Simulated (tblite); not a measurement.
**Geometry relaxation, with input and output: C5H14NSi (part 1 of 4)**

- system: C5H14NSi, multiplicity 2
- method: GFN2-xTB geometry optimisation, gas phase (tblite 0.8.0)

It belongs to a series of runs on one base structure; here: H removed from N.

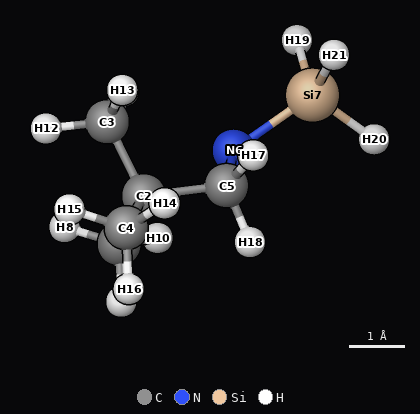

The starting structure (ball-and-stick view, seen at a tilt; atoms are numbered from 1 in the order of the input).

**Input file**
```
{"job": {"kind": "relax", "xc": "GFN2-xTB", "basis": "xTB"}, "charge": 0, "multiplicity": 2}
C     -0.584800    -0.732000    -1.527900
C     -0.796400    -0.266300    -0.101300
C     -1.108500     1.206300    -0.060500
C     -1.921000    -0.968600     0.591200
C      0.555700    -0.498200     0.587900
N      1.503300     0.307000    -0.145200
Si     2.895100     0.859600     0.794900
H     -1.119700    -0.082400    -2.245500
H     -0.871500    -1.789100    -1.617500
H      0.489500    -0.679500    -1.793200
H     -0.260500     1.812900    -0.441900
H     -2.056400     1.410200    -0.637600
H     -1.365100     1.491100     1.001500
H     -1.747300    -0.902400     1.691700
H     -2.855400    -0.398600     0.361500
H     -2.061100    -2.036600     0.288500
H      0.530900    -0.282500     1.667200
H      0.778600    -1.582900     0.451600
H      3.420800     2.079400     0.152700
H      3.975900    -0.132400     0.735000
H      2.588800     1.202100     2.187600
```

The first line tells a small driver script what to run in tblite; the rest is the geometry in Å.

Run on 1 CPU thread, shared host.

Launched with:
```bash
OMP_NUM_THREADS=1 python <driver script> task.json out
```

**Output**
```
step      E/eV     max force
  0    -610.44295    2.636
  1    -610.68496    1.599
  2    -610.77447    0.742
  3    -610.81030    0.659
  4    -610.86000    0.427
  5    -610.87779    0.396
  6    -610.90238    0.323
  7    -610.91580    0.250
  8    -610.92517    0.220
  9    -610.93354    0.212
 10    -610.94678    0.328
 11    -610.96474    0.368
 12    -610.98484    0.341
 13    -611.00069    0.250
 14    -611.01006    0.179
 15    -611.01661    0.177
 16    -611.02218    0.170
 17    -611.02585    0.113
 18    -611.02884    0.122
 19    -611.03216    0.130
 20    -611.03571    0.134
 21    -611.03937    0.134
 22    -611.04341    0.148
 23    -611.04812    0.182
 24    -611.05324    0.190
 25    -611.05843    0.173
 26    -611.06375    0.178
 27    -611.06958    0.191
 28    -611.07611    0.213
 29    -611.08207    0.177
 30    -611.08616    0.134
 31    -611.08897    0.111
 32    -611.09174    0.125
 33    -611.09522    0.173
 34    -611.09859    0.144
 35    -611.09792    0.177
 36    -611.10213    0.087
 37    -611.10314    0.089
 38    -611.10567    0.072
 39    -611.10665    0.090
 40    -611.10776    0.069
 41    -611.10819    0.040
 42    -611.10859    0.042
 43    -611.10890    0.047
 44    -611.10923    0.049
 45    -611.10949    0.039
 46    -611.10972    0.034
 47    -611.10989    0.029
 48    -611.11003    0.031
 49    -611.11013    0.024
 50    -611.11021    0.022
 51    -611.11029    0.019
 52    -611.11035    0.019
 53    -611.11040    0.019
 54    -611.11046    0.021
 55    -611.11054    0.022
 56    -611.11063    0.025
 57    -611.11074    0.024
 58    -611.11086    0.031
 59    -611.11100    0.027
 60    -611.11117    0.036
 61    -611.11144    0.051
 62    -611.11183    0.054
 63    -611.11229    0.052
 64    -611.11264    0.039
 65    -611.11286    0.034
 66    -611.11308    0.037
 67    -611.11338    0.053
 68    -611.11371    0.055
 69    -611.11397    0.032
 70    -611.11412    0.024
 71    -611.11423    0.027
 72    -611.11435    0.038
 73    -611.11449    0.033
 74    -611.11460    0.018
 75    -611.11469    0.017
 76    -611.11476    0.021
 77    -611.11483    0.025
 78    -611.11487    0.014
 79    -611.11489    0.011
 80    -611.11491    0.010
```

**Trajectory as extended XYZ (Å, eV, eV/Å), 39 of the 81 frames kept, from step=0 to step=80**
```
21
Properties=species:S:1:pos:R:3:forces:R:3 step=0 energy=-610.44295
C    -0.5848   -0.7320   -1.5279    0.1970  -0.1900  -1.0250
C    -0.7964   -0.2663   -0.1013    0.4780  -0.0170  -0.4630
C    -1.1085    1.2063   -0.0605   -1.0090   1.3370   0.4840
C    -1.9210   -0.9686    0.5912   -1.1810  -0.5170   0.7590
C     0.5557   -0.4982    0.5879    0.6550   0.4300  -0.7210
N     1.5033    0.3070   -0.1452    1.0460  -0.5960   2.3450
Si    2.8951    0.8596    0.7949   -0.6690   0.1870  -1.1510
H    -1.1197   -0.0824   -2.2455    0.0940  -0.6470   0.3260
H    -0.8715   -1.7891   -1.6175   -0.1240   0.4150  -0.2400
H     0.4895   -0.6795   -1.7932   -0.5730   0.1540   0.1320
H    -0.2605    1.8129   -0.4419   -0.6610  -0.3580   0.2910
H    -2.0564    1.4102   -0.6376    1.0920  -0.0510   0.3170
H    -1.3651    1.4911    1.0015    0.5570  -0.0210  -0.9820
H    -1.7473   -0.9024    1.6917   -0.3480  -0.2590  -0.7260
H    -2.8554   -0.3986    0.3615    0.5240  -0.7790   0.2520
H    -2.0611   -2.0366    0.2885    0.1870   0.9080   0.3550
H     0.5309   -0.2825    1.6672   -0.0130  -0.0780  -0.1600
H     0.7786   -1.5829    0.4516    0.1370   0.5410   0.1400
H     3.4208    2.0794    0.1527   -0.2220  -0.1860  -0.0210
H     3.9759   -0.1324    0.7350   -0.1210  -0.1220   0.0540
H     2.5888    1.2021    2.1876   -0.0460  -0.1500   0.0330
21
Properties=species:S:1:pos:R:3:forces:R:3 step=2 energy=-610.77447
C    -0.5810   -0.7373   -1.5518   -0.1080   0.0320   0.1570
C    -0.7927   -0.2625   -0.1140   -0.0710   0.1190  -0.0700
C    -1.1283    1.2334   -0.0509    0.1900  -0.3250  -0.1070
C    -1.9417   -0.9773    0.6059    0.3580   0.1910  -0.1950
C     0.5715   -0.4854    0.5745   -0.2450  -0.0060   0.2130
N     1.5378    0.2861   -0.0739    0.1960  -0.3880   0.3260
Si    2.8823    0.8681    0.7669    0.5820   0.2870   0.3600
H    -1.1204   -0.1024   -2.2400   -0.2240  -0.1730  -0.2260
H    -0.8771   -1.7779   -1.6282   -0.1520  -0.0230  -0.2710
H     0.4753   -0.6736   -1.7917    0.0460   0.1260  -0.1110
H    -0.2835    1.8038   -0.4319   -0.1620   0.1130   0.0580
H    -2.0265    1.4120   -0.6315    0.0220   0.2100  -0.1810
H    -1.3479    1.4947    0.9774    0.1690   0.2480   0.1280
H    -1.7599   -0.9122    1.6738   -0.1770  -0.1630   0.1190
H    -2.8449   -0.4236    0.3696   -0.2270  -0.2670   0.0760
H    -2.0564   -2.0124    0.3001    0.0420  -0.0350   0.1030
H     0.5292   -0.2865    1.6590   -0.1350  -0.0830  -0.0460
H     0.7848   -1.5649    0.4558    0.1420   0.2020   0.0310
H     3.4126    2.0747    0.1496   -0.1340   0.0850  -0.2220
H     3.9697   -0.1356    0.7367   -0.1620  -0.0080   0.0200
H     2.5882    1.1956    2.1851    0.0500  -0.1410  -0.1610
21
Properties=species:S:1:pos:R:3:forces:R:3 step=4 energy=-610.86000
C    -0.5862   -0.7371   -1.5545   -0.0650   0.0320  -0.0670
C    -0.7941   -0.2552   -0.1222    0.0670  -0.0830   0.0960
C    -1.1269    1.2268   -0.0524    0.0270   0.1060  -0.0320
C    -1.9295   -0.9702    0.6009   -0.0700  -0.0820   0.0360
C     0.5617   -0.4816    0.5833    0.0010  -0.0490   0.1150
N     1.5698    0.2541   -0.0239    0.1550  -0.0040  -0.1600
Si    2.9131    0.8872    0.7791    0.1400  -0.0770   0.2010
H    -1.1367   -0.1226   -2.2536   -0.1820  -0.0370  -0.1660
H    -0.8897   -1.7749   -1.6511   -0.0410  -0.0380  -0.1090
H     0.4710   -0.6623   -1.7987   -0.0370   0.0760  -0.0960
H    -0.3003    1.8099   -0.4257    0.2150   0.2170  -0.1210
H    -2.0131    1.4274   -0.6416   -0.1140   0.1270  -0.1150
H    -1.3289    1.5125    0.9751    0.0500   0.0870   0.0870
H    -1.7766   -0.9269    1.6747   -0.0100  -0.0160   0.1100
H    -2.8565   -0.4521    0.3777   -0.1650  -0.0810  -0.0160
H    -2.0501   -2.0060    0.3112    0.1330  -0.1950  -0.0420
H     0.5169   -0.2933    1.6571   -0.2730   0.0050   0.3280
H     0.7967   -1.5463    0.4597    0.0260  -0.1630   0.0170
H     3.4006    2.0818    0.1306   -0.0370   0.2470  -0.2760
H     3.9580   -0.1385    0.7390    0.1130  -0.0990   0.0190
H     2.5918    1.1842    2.1759    0.0660   0.0280   0.1920
21
Properties=species:S:1:pos:R:3:forces:R:3 step=6 energy=-610.90238
C    -0.5941   -0.7353   -1.5618   -0.0570   0.0150  -0.1090
C    -0.7922   -0.2541   -0.1226   -0.0270   0.0310   0.0090
C    -1.1237    1.2323   -0.0560    0.0200   0.2640  -0.0260
C    -1.9282   -0.9727    0.6013   -0.1860  -0.1730   0.1080
C     0.5597   -0.4813    0.5964    0.2170  -0.0230   0.0430
N     1.5995    0.2319    0.0014   -0.0440   0.0440  -0.0300
Si    2.9403    0.8964    0.7961   -0.1440  -0.0230  -0.1390
H    -1.1590   -0.1386   -2.2720   -0.0760   0.0140   0.0180
H    -0.8999   -1.7745   -1.6728    0.0630   0.0220   0.0190
H     0.4643   -0.6498   -1.8099   -0.1390   0.0420  -0.0840
H    -0.2985    1.8268   -0.4291    0.1440   0.0520  -0.0980
H    -2.0098    1.4453   -0.6539    0.0360   0.0220   0.0750
H    -1.3132    1.5294    0.9771   -0.0040  -0.0150  -0.1060
H    -1.7882   -0.9373    1.6810    0.0380   0.0430  -0.0130
H    -2.8732   -0.4770    0.3819    0.0200  -0.0570  -0.0470
H    -2.0364   -2.0139    0.3158    0.1570  -0.1200  -0.0540
H     0.4905   -0.2976    1.6757   -0.1940   0.0080   0.1170
H     0.8056   -1.5446    0.4642   -0.0670  -0.1400   0.0740
H     3.3891    2.1000    0.1013   -0.0930  -0.0310  -0.0680
H     3.9594   -0.1477    0.7418    0.2300  -0.0830   0.0240
H     2.5990    1.1793    2.1847    0.1050   0.1090   0.2850
21
Properties=species:S:1:pos:R:3:forces:R:3 step=8 energy=-610.92517
C    -0.6025   -0.7327   -1.5689   -0.0570   0.0360   0.0340
C    -0.7932   -0.2517   -0.1216   -0.0340   0.0560  -0.0400
C    -1.1183    1.2461   -0.0605    0.0740   0.0000  -0.0290
C    -1.9338   -0.9819    0.6051    0.0640  -0.0170  -0.0380
C     0.5671   -0.4835    0.6068   -0.0680  -0.0300  -0.0240
N     1.6109    0.2228    0.0104   -0.1220   0.0010   0.1110
Si    2.9490    0.8995    0.8013   -0.0970  -0.0220  -0.0390
H    -1.1762   -0.1452   -2.2815   -0.0530   0.0420   0.0890
H    -0.9015   -1.7739   -1.6831    0.0720   0.0230   0.0660
H     0.4535   -0.6405   -1.8216   -0.1150   0.0460  -0.0810
H    -0.2884    1.8393   -0.4372    0.0230  -0.0580  -0.0440
H    -2.0076    1.4569   -0.6569    0.0900   0.0190   0.0990
H    -1.3056    1.5384    0.9739   -0.0010   0.0190  -0.1100
H    -1.7920   -0.9404    1.6850    0.0140   0.0220  -0.0500
H    -2.8823   -0.4933    0.3810    0.0610  -0.0860  -0.0460
H    -2.0199   -2.0264    0.3148    0.1210  -0.0110  -0.0050
H     0.4654   -0.2995    1.6918   -0.0310  -0.0110  -0.1220
H     0.8061   -1.5521    0.4712   -0.0970  -0.0100   0.1090
H     3.3773    2.1078    0.0815   -0.1160  -0.1800   0.0500
H     3.9730   -0.1559    0.7449    0.1010   0.0840   0.0290
H     2.6101    1.1831    2.2042    0.1710   0.0780   0.0420
21
Properties=species:S:1:pos:R:3:forces:R:3 step=11 energy=-610.96474
C    -0.6266   -0.7209   -1.5744    0.0350   0.0090   0.0310
C    -0.7982   -0.2420   -0.1259    0.0560  -0.1020  -0.0010
C    -1.0956    1.2646   -0.0728   -0.0060  -0.2580   0.0200
C    -1.9285   -0.9983    0.6019    0.1930   0.1500  -0.1370
C     0.5577   -0.4945    0.6179   -0.3340  -0.0190  -0.0460
N     1.6051    0.2104    0.0423   -0.0120  -0.0310   0.0560
Si    2.9461    0.8932    0.8107    0.1400  -0.1520   0.3040
H    -1.2186   -0.1455   -2.2786   -0.1460   0.0470   0.0750
H    -0.8907   -1.7696   -1.6846   -0.0380  -0.0280   0.0700
H     0.4153   -0.6140   -1.8578    0.0950   0.1120  -0.0430
H    -0.2634    1.8483   -0.4608   -0.0150  -0.1200   0.0070
H    -1.9901    1.4809   -0.6463   -0.0580   0.0480  -0.1490
H    -1.2921    1.5589    0.9518    0.1020   0.1010   0.1600
H    -1.7941   -0.9404    1.6815    0.0060  -0.0060  -0.0400
H    -2.8859   -0.5374    0.3681   -0.0060  -0.0870  -0.0800
H    -1.9669   -2.0487    0.3123    0.0610   0.1150   0.0530
H     0.4184   -0.3039    1.6969    0.0720   0.0100  -0.0650
H     0.7851   -1.5688    0.5045   -0.0950   0.0360   0.0270
H     3.3349    2.0866    0.0573   -0.0620  -0.0740   0.0130
H     4.0131   -0.1475    0.7560   -0.1590   0.2600   0.0200
H     2.6662    1.2054    2.2406    0.1700  -0.0100  -0.2730
21
Properties=species:S:1:pos:R:3:forces:R:3 step=13 energy=-611.00069
C    -0.6492   -0.7083   -1.5819    0.0980  -0.0150  -0.0870
C    -0.8005   -0.2364   -0.1336    0.0250  -0.0620  -0.0030
C    -1.0748    1.2703   -0.0833   -0.1490  -0.0280   0.0610
C    -1.9122   -1.0066    0.5906   -0.0600   0.0400  -0.0160
C     0.5285   -0.5057    0.6260    0.0420   0.0210   0.0330
N     1.6023    0.1905    0.0925    0.0750  -0.0220  -0.0410
Si    2.9520    0.8788    0.8374    0.0530  -0.0810   0.1110
H    -1.2759   -0.1459   -2.2684   -0.1370  -0.0140   0.0950
H    -0.8826   -1.7652   -1.6828   -0.0610  -0.0200   0.0380
H     0.3790   -0.5754   -1.9002    0.1390   0.1330  -0.0050
H    -0.2419    1.8461   -0.4838   -0.0010  -0.1750   0.0300
H    -1.9705    1.5103   -0.6452   -0.0910  -0.0230  -0.2100
H    -1.2663    1.5887    0.9361    0.1620   0.0180   0.1890
H    -1.7977   -0.9418    1.6720    0.0350   0.0500  -0.0240
H    -2.8886   -0.5955    0.3487   -0.0280  -0.0140  -0.1350
H    -1.9041   -2.0608    0.3153    0.0250   0.0720   0.0300
H     0.3721   -0.3084    1.6959    0.0100   0.0500   0.1240
H     0.7558   -1.5810    0.5430   -0.0940  -0.0330  -0.0730
H     3.2822    2.0554    0.0326   -0.0200  -0.0160   0.0210
H     4.0442   -0.1201    0.7697   -0.1010   0.1250   0.0030
H     2.7395    1.2279    2.2600    0.0770  -0.0070  -0.1410
21
Properties=species:S:1:pos:R:3:forces:R:3 step=15 energy=-611.01661
C    -0.6525   -0.7038   -1.5888    0.0410   0.0150  -0.0090
C    -0.8006   -0.2364   -0.1376   -0.0180   0.0480   0.0160
C    -1.0750    1.2701   -0.0838   -0.0820   0.0810   0.0230
C    -1.9079   -1.0069    0.5844   -0.0990  -0.0420   0.0220
C     0.5186   -0.5087    0.6309    0.1540   0.0270   0.0840
N     1.6047    0.1801    0.1124    0.0450  -0.0640  -0.0640
Si    2.9558    0.8696    0.8522   -0.0770   0.0700  -0.1370
H    -1.3065   -0.1471   -2.2569   -0.0480  -0.0580   0.0770
H    -0.8823   -1.7640   -1.6794    0.0150   0.0280  -0.0130
H     0.3721   -0.5517   -1.9175    0.0260   0.0890   0.0020
H    -0.2350    1.8325   -0.4904   -0.0080  -0.1370   0.0240
H    -1.9665    1.5199   -0.6559   -0.0140  -0.0640  -0.0500
H    -1.2461    1.6012    0.9395    0.0910  -0.0640   0.0270
H    -1.7974   -0.9390    1.6658    0.0030   0.0930  -0.0140
H    -2.8905   -0.6199    0.3322   -0.0330   0.0300  -0.1260
H    -1.8776   -2.0606    0.3188   -0.0020  -0.0390   0.0040
H     0.3558   -0.3073    1.7001   -0.0070   0.0380   0.1040
H     0.7376   -1.5864    0.5543   -0.0680  -0.0260  -0.0780
H     3.2592    2.0395    0.0259   -0.0050   0.0060   0.0250
H     4.0510   -0.1012    0.7754    0.0750  -0.0700  -0.0160
H     2.7741    1.2369    2.2590    0.0110   0.0380   0.0980
21
Properties=species:S:1:pos:R:3:forces:R:3 step=17 energy=-611.02585
C    -0.6512   -0.7002   -1.5914   -0.0140   0.0370   0.0910
C    -0.8014   -0.2348   -0.1375   -0.0140   0.0190   0.0430
C    -1.0798    1.2723   -0.0827    0.0450  -0.0330  -0.0090
C    -1.9106   -1.0086    0.5812   -0.0050  -0.0130  -0.0250
C     0.5203   -0.5090    0.6389   -0.0310   0.0060   0.0270
N     1.6076    0.1712    0.1151    0.0140  -0.1030  -0.0170
Si    2.9538    0.8674    0.8543   -0.0150   0.0580  -0.0590
H    -1.3260   -0.1504   -2.2453    0.0140  -0.0530   0.0380
H    -0.8806   -1.7619   -1.6774    0.0880   0.0530  -0.0310
H     0.3713   -0.5330   -1.9262   -0.0740   0.0500   0.0120
H    -0.2309    1.8159   -0.4927   -0.0030  -0.0350  -0.0070
H    -1.9671    1.5204   -0.6656    0.0330  -0.0450   0.0870
H    -1.2300    1.6035    0.9451   -0.0090  -0.0540  -0.0630
H    -1.7967   -0.9303    1.6618   -0.0730   0.0810  -0.0300
H    -2.8937   -0.6296    0.3141    0.0120   0.0050  -0.0690
H    -1.8644   -2.0633    0.3208   -0.0340  -0.0370   0.0220
H     0.3482   -0.3038    1.7094    0.0510   0.0040  -0.0020
H     0.7226   -1.5914    0.5546   -0.0360   0.0440  -0.0320
H     3.2476    2.0325    0.0241    0.0110   0.0680  -0.0190
H     4.0585   -0.0943    0.7770    0.0520  -0.0720  -0.0250
H     2.7936    1.2443    2.2631   -0.0120   0.0210   0.0650
```

The GFN2-xTB geometry optimisation behind this (21 atoms in its input) took 0.5 s of wall time on one thread of Arm Neoverse V2, with a peak memory of 0.18 GiB. The machine was shared, so the time is rough.
